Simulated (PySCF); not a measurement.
# C$_{2}$H$_{4}$F$_{2}$O: frequency calculation

- system: C$_{2}$H$_{4}$F$_{2}$O, SMILES OCC(F)F
- method: B3LYP/pcSseg-1 displacements along normal modes, gas phase (PySCF 2.14.0)

The input sets isotopic masses.

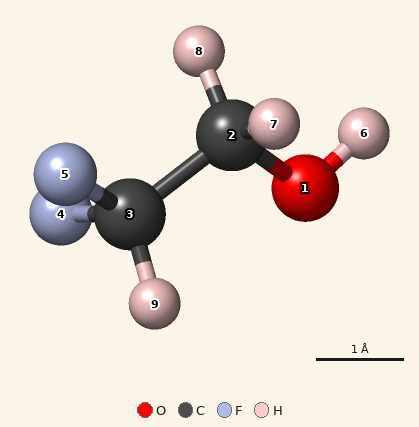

Fig. 1: The input geometry (ball-and-stick view, seen at a tilt; atoms are numbered from 1 in the order of the input).

**Key numbers**

```csv
quantity,value
outcome,converged
"wavenumbers, lowest and highest",119 and 3802 cm⁻¹
hardware,"1 CPU thread, shared host"
wall time,2.7 min
peak memory,0.64 GiB
```

**Input file**
```
{"job": {"xc": "B3LYP", "basis": "pcSseg-1", "grid": 2, "temperatures": [200, 298.15], "kind": "vib", "mass_numbers": [16, 12, 12, 19, 19, 1, 1, 1, 1]}, "charge": 0, "multiplicity": 1}
O      1.316078    -0.799753     0.037769
C      0.471994     0.335226    -0.004520
C     -0.953088    -0.163655     0.076787
F     -1.306252    -0.793342    -1.081494
F     -1.788799     0.912133     0.234081
H      2.217545    -0.526638    -0.176107
H      0.641589     1.013375     0.845504
H      0.573255     0.907324    -0.938216
H     -1.118076    -0.860696     0.905477
```

The first line tells a small driver script what to run in PySCF; the rest is the geometry in Å.

Launched with:
```bash
OMP_NUM_THREADS=1 python <driver script> task.json out
```

**Log**
```
mode    cm-1    km/mol   phi_rrr   E(+)/cm-1  E(-)/cm-1
  1    118.72    18.33      21.5      26.25      22.24
  2    177.95   118.19    -180.0     249.71     259.29
  3    256.23     5.97     -23.1      45.90      47.07
  4    433.91     6.22      -8.2      78.08      78.18
  5    477.02    15.45      11.6      85.92      86.48
  6    576.19     5.70     -55.6     102.03     105.53
  7    902.29    35.91     108.0     166.70     158.75
  8   1062.19   170.51    -114.4     187.68     195.20
  9   1097.00   140.13    -355.4     185.22     210.98
 10   1112.88    38.06      70.3     203.54     197.39
 11   1143.01    90.85    -175.0     199.75     212.10
 12   1240.87    37.58     -39.9     222.81     225.49
 13   1258.06    10.04     -24.1     225.44     228.26
 14   1353.74    12.75      24.3     244.96     243.71
 15   1402.81    25.95       3.1     253.37     252.99
 16   1476.91    16.53     -73.4     262.98     269.05
 17   1501.37     4.31    -107.0     266.79     274.07
 18   2991.58    38.14   -1385.8     491.61     591.30
 19   3037.15    24.31    -582.7     528.78     570.79
 20   3087.76    40.45   -1881.9     493.63     628.80
 21   3802.12    56.77    2618.8     786.89     598.94
```

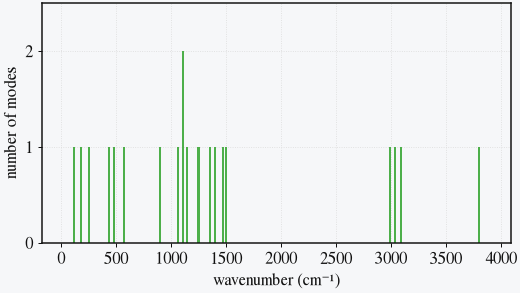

Fig. 2: Harmonic vibrational wavenumbers from the force constants; neighbouring modes closer than 17 cm⁻¹ are counted in one stick. 21 modes from 119 to 3802 cm⁻¹, none imaginary.

Hardware used: one thread of AMD EPYC 9R45. The machine was shared with other jobs.
